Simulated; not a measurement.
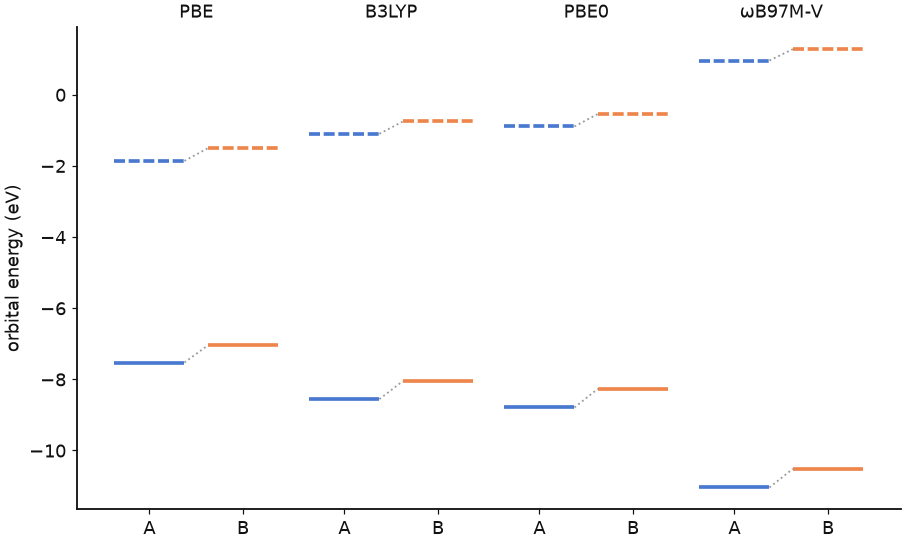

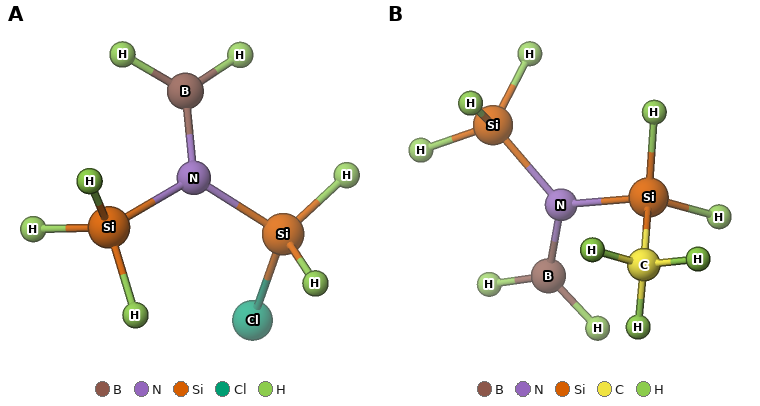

One change: A, BSi₂NH₇Cl (SMILES BN([SiH3])[SiH2]Cl), becomes B, CH₁₀BNSi₂ (SMILES BN([SiH3])[SiH2]C). Cl on Si is replaced by CH₃. HOMO (solid) and LUMO (dashed) computed in def2-TZVPP at PBE0-D4/def2-TZVP geometries, both minima by their frequencies, gas phase. Empty levels above zero depend strongly on the basis.

Question: What does the change do to HOMO and LUMO?

Answer: PBE: the HOMO rises by 0.48 eV, the LUMO rises by 0.36 eV, and the separation goes from 5.67 to 5.54 eV. B3LYP: the HOMO rises by 0.51 eV, the LUMO rises by 0.35 eV, and the separation goes from 7.46 to 7.30 eV. PBE0: the HOMO rises by 0.52 eV, the LUMO rises by 0.35 eV, and the separation goes from 7.90 to 7.72 eV. ωB97M-V: the HOMO rises by 0.53 eV, the LUMO rises by 0.32 eV, and the separation goes from 12.00 to 11.79 eV.

Question: Do the functionals agree on the effect?

Answer: They agree on the direction for both levels; the HOMO shift lies between 0.48 and 0.53 eV and the LUMO shift between 0.32 and 0.36 eV, while the separations themselves differ by up to 6.3 eV between functionals.

Known limits of this run: one conformer of each flexible molecule.
